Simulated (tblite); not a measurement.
## Run report: C$_{4}$H$_{10}$F$_{3}$NSi$_{2}$, geometry relaxation (part 1 of 3)

The run: geometry relaxation of C$_{4}$H$_{10}$F$_{3}$NSi$_{2}$. Method and program: GFN2-xTB geometry optimisation, gas phase (tblite 0.8.0).

It belongs to a series of runs on one base structure; here: H on Si replaced by CHF2.

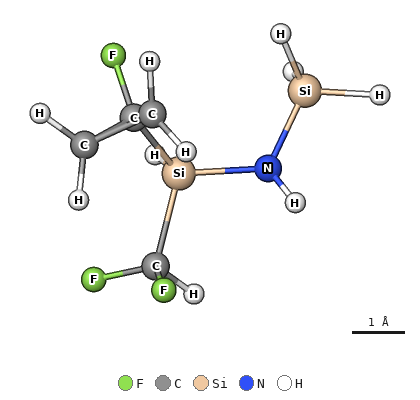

*The structure as given in the input (ball-and-stick view, seen at a tilt).*

Bond lengths as drawn: C–C 1.50 to 1.52 Å, C–F 1.35 to 1.39 Å, C–H 1.10 to 1.12 Å, C–Si 1.84 to 1.88 Å, H–N 1.02 Å, H–Si 1.47 to 1.49 Å and N–Si 1.74 to 1.75 Å.

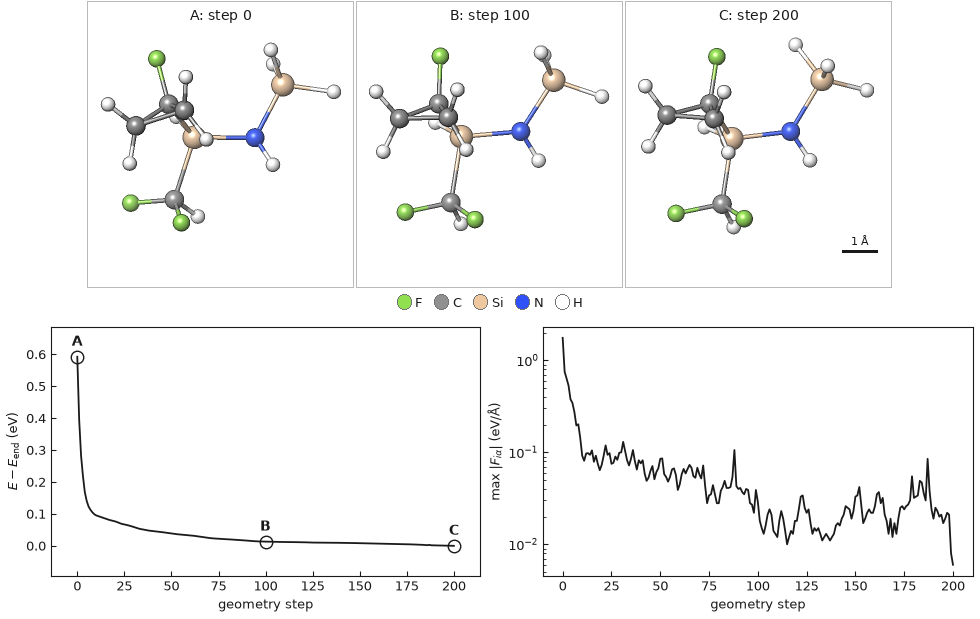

*Frames of the relaxation (ball-and-stick view, seen at a tilt) above the curves, on which the letters mark them (steps are counted from 0).*

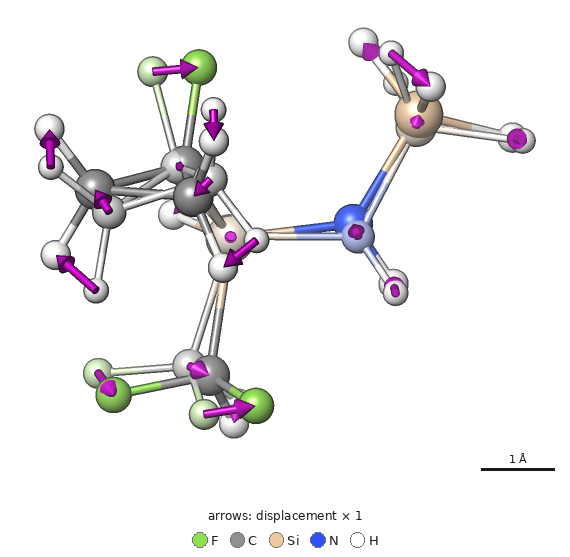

*Start (faint) and end (solid) with the displacements as pink arrows, at true length (ball-and-stick view, seen at a tilt). The two geometries are laid on each other by the best rigid fit.*

After 200 geometry steps the energy has fallen by 0.592 eV. Largest force component: 1.8 eV/Å at the start, 0.006 eV/Å at the end. The atom that moves furthest after the best rigid fit is F3 (1.01 Å). By element the largest moves are F 1.01 Å, H 1.00 Å, C 0.44 Å, N 0.28 Å, Si 0.21 Å. Among the contacts that change: Si4–C7 1.837 → 1.893 Å, C2–Si4 1.881 → 1.933 Å, C9–H18 1.119 → 1.080 Å, Si4–N5 1.752 → 1.714 Å. Among the angles that change: Si4–C2–H11 104.6° → 114.5°, Si4–N5–Si6 117.5° → 127.2°, F1–C2–F3 114.7° → 105.9°. (Atoms are counted from 1 in the order of the input.)

The input and output of the run follow.

**Input**
```
{"job": {"kind": "relax", "xc": "GFN2-xTB", "basis": "xTB"}, "charge": 0, "multiplicity": 1}
F     -0.322000    -2.727500    -0.429200
C      0.189000    -1.888800    -1.391300
F     -0.459400    -1.928600    -2.578100
Si     0.392100    -0.121000    -0.782200
N      1.803700    -0.090500     0.254700
Si     2.404000     1.462700     0.745200
C     -1.147100     0.591900    -0.077400
F     -1.351100     1.929100    -0.404400
C     -1.668500     0.204300     1.275200
C     -2.428800    -0.193900     0.017000
H      1.235100    -2.239800    -1.595900
H      0.705200     0.652100    -1.990700
H      2.031500    -0.913800     0.809500
H      3.504900     1.270900     1.723200
H      1.393600     2.289800     1.415500
H      2.942100     2.251100    -0.371100
H     -1.280100    -0.663700     1.823000
H     -2.103800     1.057200     1.854700
H     -2.454400    -1.267100    -0.210300
H     -3.391100     0.336300    -0.090400
```

The first line tells a small driver script what to run in tblite; the rest is the geometry in Å.

Run as:
```bash
OMP_NUM_THREADS=1 python <driver script> task.json out
```

**Output**
```
step      E/eV     max force
  0    -931.67178    1.927
  1    -931.86853    0.791
  2    -931.98096    0.819
  3    -932.04535    0.643
  4    -932.09594    0.456
  5    -932.12353    0.346
  6    -932.14119    0.302
  7    -932.15133    0.234
  8    -932.15908    0.221
  9    -932.16515    0.154
 10    -932.16884    0.108
 11    -932.17091    0.105
 12    -932.17278    0.101
 13    -932.17493    0.102
 14    -932.17709    0.129
 15    -932.17911    0.134
 16    -932.18107    0.104
 17    -932.18304    0.097
 18    -932.18475    0.091
 19    -932.18612    0.077
 20    -932.18753    0.085
 21    -932.18947    0.108
 22    -932.19195    0.126
 23    -932.19429    0.123
 24    -932.19594    0.103
 25    -932.19716    0.089
 26    -932.19843    0.082
 27    -932.19995    0.097
 28    -932.20162    0.127
 29    -932.20338    0.134
 30    -932.20533    0.117
 31    -932.20748    0.153
 32    -932.20944    0.126
 33    -932.21089    0.106
 34    -932.21205    0.103
 35    -932.21326    0.098
 36    -932.21454    0.126
 37    -932.21566    0.096
 38    -932.21649    0.069
 39    -932.21716    0.085
 40    -932.21786    0.087
 41    -932.21865    0.099
 42    -932.21941    0.068
 43    -932.22009    0.059
 44    -932.22072    0.072
 45    -932.22139    0.083
 46    -932.22215    0.085
 47    -932.22300    0.074
 48    -932.22386    0.077
 49    -932.22462    0.080
 50    -932.22530    0.108
 51    -932.22606    0.091
 52    -932.22711    0.071
 53    -932.22787    0.071
 54    -932.22846    0.066
 55    -932.22895    0.056
 56    -932.22947    0.072
 57    -932.23013    0.077
 58    -932.23082    0.063
 59    -932.23136    0.047
 60    -932.23177    0.045
 61    -932.23222    0.059
 62    -932.23286    0.070
 63    -932.23371    0.066
 64    -932.23463    0.080
 65    -932.23544    0.085
 66    -932.23620    0.076
 67    -932.23713    0.074
 68    -932.23827    0.062
 69    -932.23905    0.081
 70    -932.23973    0.068
 71    -932.24038    0.062
 72    -932.24089    0.072
 73    -932.24133    0.051
 74    -932.24164    0.038
 75    -932.24207    0.035
 76    -932.24241    0.037
 77    -932.24295    0.045
 78    -932.24327    0.036
 79    -932.24349    0.031
 80    -932.24373    0.031
 81    -932.24409    0.038
 82    -932.24451    0.043
 83    -932.24489    0.053
 84    -932.24521    0.043
 85    -932.24556    0.042
 86    -932.24605    0.047
 87    -932.24662    0.060
 88    -932.24708    0.108
 89    -932.24742    0.058
 90    -932.24777    0.051
 91    -932.24832    0.043
 92    -932.24868    0.040
 93    -932.24926    0.053
 94    -932.24970    0.048
 95    -932.25011    0.046
 96    -932.25040    0.037
 97    -932.25062    0.042
 98    -932.25078    0.028
 99    -932.25094    0.047
100    -932.25113    0.036
101    -932.25129    0.021
102    -932.25137    0.018
103    -932.25143    0.018
104    -932.25150    0.022
105    -932.25163    0.028
106    -932.25182    0.030
107    -932.25199    0.022
108    -932.25208    0.015
109    -932.25212    0.015
110    -932.25217    0.015
111    -932.25227    0.025
112    -932.25241    0.031
113    -932.25255    0.024
114    -932.25264    0.014
115    -932.25268    0.011
116    -932.25272    0.014
117    -932.25278    0.018
118    -932.25285    0.018
119    -932.25294    0.021
120    -932.25304    0.022
121    -932.25319    0.027
122    -932.25340    0.036
123    -932.25367    0.035
124    -932.25389    0.026
125    -932.25403    0.024
126    -932.25411    0.024
127    -932.25419    0.019
128    -932.25425    0.017
129    -932.25432    0.015
130    -932.25437    0.014
131    -932.25443    0.015
132    -932.25447    0.014
133    -932.25452    0.015
134    -932.25457    0.017
135    -932.25461    0.018
136    -932.25466    0.016
137    -932.25470    0.015
138    -932.25476    0.016
139    -932.25481    0.018
140    -932.25487    0.021
141    -932.25494    0.020
142    -932.25501    0.017
143    -932.25510    0.021
144    -932.25521    0.025
145    -932.25534    0.029
146    -932.25545    0.026
147    -932.25557    0.027
148    -932.25572    0.023
149    -932.25590    0.030
150    -932.25614    0.037
151    -932.25632    0.035
152    -932.25645    0.049
153    -932.25660    0.029
154    -932.25670    0.017
155    -932.25678    0.021
156    -932.25689    0.024
157    -932.25706    0.025
158    -932.25724    0.024
159    -932.25741    0.026
160    -932.25755    0.030
161    -932.25769    0.045
162    -932.25784    0.048
163    -932.25804    0.037
164    -932.25828    0.033
165    -932.25843    0.025
166    -932.25852    0.023
167    -932.25860    0.016
168    -932.25866    0.021
169    -932.25872    0.014
170    -932.25878    0.017
171    -932.25884    0.019
172    -932.25892    0.022
173    -932.25902    0.027
174    -932.25915    0.032
175    -932.25930    0.029
176    -932.25947    0.027
177    -932.25965    0.031
178    -932.25984    0.036
179    -932.25995    0.059
180    -932.26027    0.038
181    -932.26052    0.038
182    -932.26077    0.037
183    -932.26104    0.052
184    -932.26140    0.049
185    -932.26183    0.044
186    -932.26218    0.038
187    -932.26128    0.105
188    -932.26255    0.045
189    -932.26271    0.031
190    -932.26294    0.025
191    -932.26332    0.031
192    -932.26345    0.027
193    -932.26367    0.024
194    -932.26377    0.024
195    -932.26388    0.021
196    -932.26401    0.023
197    -932.26415    0.023
198    -932.26422    0.021
199    -932.26424    0.010
200    -932.26425    0.006
```

**Trajectory as extended XYZ (Å, eV, eV/Å), 24 of the 201 frames kept, from step=0 to step=200**
```
20
Properties=species:S:1:pos:R:3:forces:R:3 step=0 energy=-931.67178
F    -0.3220   -2.7275   -0.4292   -0.3040   0.0160  -0.8210
C     0.1890   -1.8888   -1.3913    1.5640  -0.4080   0.1700
F    -0.4594   -1.9286   -2.5781   -0.4780  -0.5220   0.4280
Si    0.3921   -0.1210   -0.7822    1.7570   0.7590  -0.2250
N     1.8037   -0.0905    0.2547   -0.7760  -0.3380  -0.3280
Si    2.4040    1.4627    0.7452    0.6920   0.7050   0.6750
C    -1.1471    0.5919   -0.0774   -1.3370   0.1370   0.3170
F    -1.3511    1.9291   -0.4044    0.2150  -0.3230   0.2170
C    -1.6685    0.2043    1.2752   -0.9680   0.1130   0.2120
C    -2.4288   -0.1939    0.0170   -0.6850   0.2310   0.9190
H     1.2351   -2.2398   -1.5959   -0.6570  -0.2590   0.0230
H     0.7052    0.6521   -1.9907    0.0330  -0.0240   0.0220
H     2.0315   -0.9138    0.8095   -0.0590   0.4370  -0.2450
H     3.5049    1.2709    1.7232   -0.2770  -0.2270  -0.2550
H     1.3936    2.2898    1.4155   -0.1010  -0.1580  -0.0770
H     2.9421    2.2511   -0.3711   -0.1480  -0.2900  -0.0770
H    -1.2801   -0.6637    1.8230    0.2370   0.9140  -0.0950
H    -2.1038    1.0572    1.8547    0.5200  -1.1000  -0.3500
H    -2.4544   -1.2671   -0.2103    0.0400   0.7330  -0.1200
H    -3.3911    0.3363   -0.0904    0.7290  -0.3960  -0.3900
20
Properties=species:S:1:pos:R:3:forces:R:3 step=9 energy=-932.16515
F    -0.3405   -2.7217   -0.4790    0.0580   0.0430   0.0250
C     0.2753   -1.9121   -1.3882   -0.0440   0.0860   0.0120
F    -0.4925   -1.9707   -2.5121    0.0390  -0.0570   0.0350
Si    0.4395   -0.0728   -0.8213   -0.0670   0.0110   0.0040
N     1.7708   -0.0089    0.2630    0.0170   0.0950   0.0280
Si    2.4427    1.5193    0.8029   -0.0630  -0.0200  -0.0230
C    -1.1900    0.5660   -0.0654    0.0600  -0.0210  -0.0560
F    -1.3442    1.9118   -0.3640    0.0010   0.0450  -0.0120
C    -1.7164    0.1937    1.2924   -0.0380  -0.0730  -0.0590
C    -2.4797   -0.1903    0.0558    0.0280  -0.0460   0.1310
H     1.2436   -2.3682   -1.6284   -0.0470  -0.1110  -0.0320
H     0.7289    0.6959   -2.0300   -0.0270  -0.0010   0.0030
H     2.0279   -0.8399    0.7717    0.0060   0.0520  -0.0370
H     3.5213    1.1953    1.7379   -0.0660  -0.0480  -0.0380
H     1.3598    2.2811    1.4244    0.0760   0.0310   0.0460
H     2.9245    2.1975   -0.4015    0.0090  -0.0250   0.0640
H    -1.1969   -0.5732    1.8522   -0.0640   0.0460  -0.0850
H    -2.1005    1.0013    1.9022    0.0000  -0.0810  -0.0730
H    -2.4801   -1.2294   -0.2442   -0.0220   0.1010   0.0170
H    -3.3987    0.3361   -0.1714    0.1430  -0.0270   0.0500
20
Properties=species:S:1:pos:R:3:forces:R:3 step=17 energy=-932.18304
F    -0.3259   -2.6879   -0.4421    0.0130  -0.0030   0.0510
C     0.2850   -1.9170   -1.3883   -0.0790   0.0150   0.0070
F    -0.5045   -2.0009   -2.4949   -0.0200  -0.0100   0.0160
Si    0.4370   -0.0664   -0.8410   -0.0260  -0.0420  -0.0250
N     1.7482    0.0212    0.2613    0.0260   0.0300   0.0210
Si    2.4287    1.5353    0.8125    0.0000  -0.0160  -0.0030
C    -1.1852    0.5657   -0.0742    0.0450  -0.0430  -0.0310
F    -1.3462    1.9131   -0.3670    0.0010   0.0000  -0.0020
C    -1.7044    0.1824    1.2835   -0.0600  -0.0560  -0.0450
C    -2.4708   -0.1949    0.0517   -0.0100  -0.0030   0.0630
H     1.2282   -2.4189   -1.6401    0.0240   0.0440   0.0290
H     0.7106    0.7070   -2.0463   -0.0070   0.0130  -0.0630
H     2.0361   -0.8112    0.7477   -0.0050  -0.0170  -0.0190
H     3.4936    1.1471    1.7311    0.0340  -0.0190   0.0460
H     1.3892    2.3228    1.4713    0.0240   0.0200   0.0020
H     2.9387    2.1988   -0.3846   -0.0040   0.0460   0.0230
H    -1.1880   -0.5895    1.8363   -0.0160   0.0620  -0.0420
H    -2.1110    0.9808    1.8881    0.0740  -0.0430   0.0190
H    -2.4871   -1.2312   -0.2524   -0.0120   0.0920  -0.0270
H    -3.3774    0.3545   -0.1558   -0.0030  -0.0680  -0.0200
20
Properties=species:S:1:pos:R:3:forces:R:3 step=26 energy=-932.19843
F    -0.3031   -2.6515   -0.3652   -0.0010  -0.0060   0.0370
C     0.2659   -1.9168   -1.3650   -0.0200   0.0080   0.0110
F    -0.5528   -2.0616   -2.4435   -0.0160   0.0240   0.0490
Si    0.4314   -0.0513   -0.8795   -0.0610  -0.0290   0.0340
N     1.7233    0.0574    0.2471    0.0460   0.0340  -0.0020
Si    2.4368    1.5428    0.8396   -0.0160  -0.0020  -0.0290
C    -1.1889    0.5598   -0.1000    0.0300  -0.0020  -0.0230
F    -1.3401    1.9126   -0.3746   -0.0580   0.0280   0.0320
C    -1.6887    0.1574    1.2597   -0.0450  -0.0430  -0.0460
C    -2.4761   -0.1971    0.0335    0.0070   0.0070   0.0370
H     1.2083   -2.4151   -1.6200    0.0630  -0.0080  -0.0050
H     0.6773    0.7018   -2.1043    0.0210  -0.0040  -0.0390
H     2.0374   -0.7888    0.6934   -0.0120  -0.0120  -0.0230
H     3.4799    1.0857    1.7538    0.0390  -0.0020   0.0160
H     1.4515    2.3772    1.5229   -0.0460  -0.0490   0.0150
H     2.9538    2.2485   -0.3300    0.0350   0.0000  -0.0050
H    -1.1660   -0.6227    1.7947   -0.0100   0.0270  -0.0770
H    -2.0648    0.9497    1.8915   -0.0070  -0.0380  -0.0310
H    -2.5011   -1.2248   -0.2983    0.0250   0.0640   0.0330
H    -3.3889    0.3474   -0.1591    0.0240   0.0020   0.0170
```

The GFN2-xTB geometry optimisation behind this (20 atoms in its input) needed 3.4 s (wall time) on one thread of Arm Neoverse N1, with a peak memory of 0.18 GiB. The host was shared with other jobs, which can slow a run.
